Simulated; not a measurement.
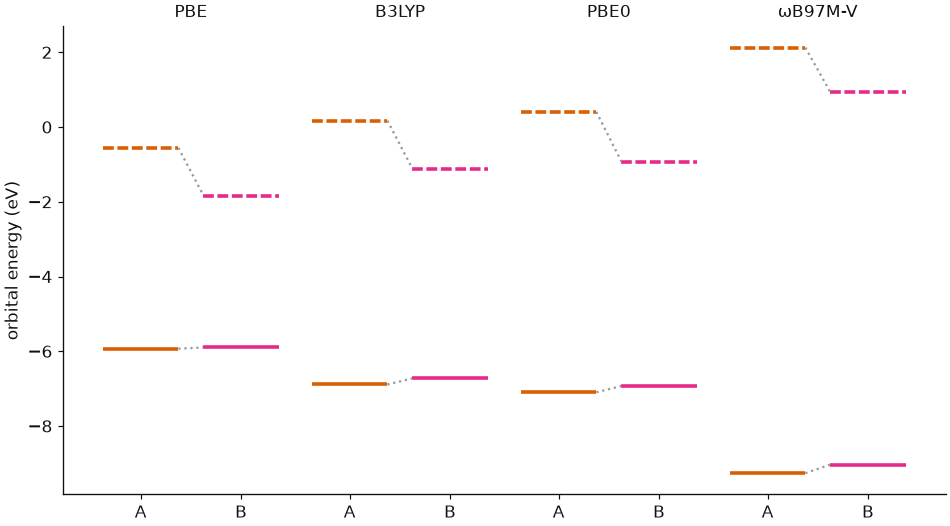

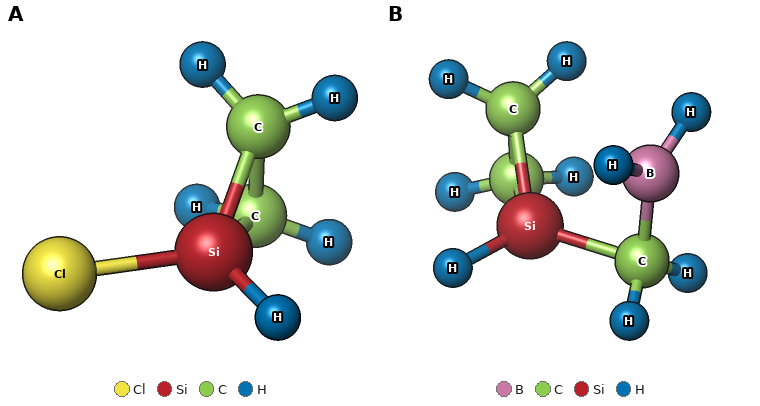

One change: A, C₂H₅ClSi (SMILES Cl[SiH]1CC1), becomes B, C₃H₉BSi (SMILES BC[SiH]1CC1). Cl on Si is replaced by CH₄B (bound through C). HOMO (solid) and LUMO (dashed) computed in def2-TZVPP at PBE0-D4/def2-TZVP geometries, both minima by their frequencies, gas phase. Empty levels above zero depend strongly on the basis.

> What does the change do to HOMO and LUMO?

PBE: the HOMO rises by 0.03 eV, the LUMO falls by 1.28 eV, and the separation goes from 5.37 to 4.06 eV. B3LYP: the HOMO rises by 0.16 eV, the LUMO falls by 1.29 eV, and the separation goes from 7.06 to 5.61 eV. PBE0: the HOMO rises by 0.17 eV, the LUMO falls by 1.33 eV, and the separation goes from 7.50 to 6.01 eV. ωB97M-V: the HOMO rises by 0.23 eV, the LUMO falls by 1.20 eV, and the separation goes from 11.39 to 9.96 eV.

> Do the functionals agree on the effect?

They agree on the direction for both levels; the HOMO shift lies between 0.03 and 0.23 eV and the LUMO shift between −1.33 and −1.20 eV, while the separations themselves differ by up to 6.0 eV between functionals.

Known limits of this run: one conformer of each flexible molecule.
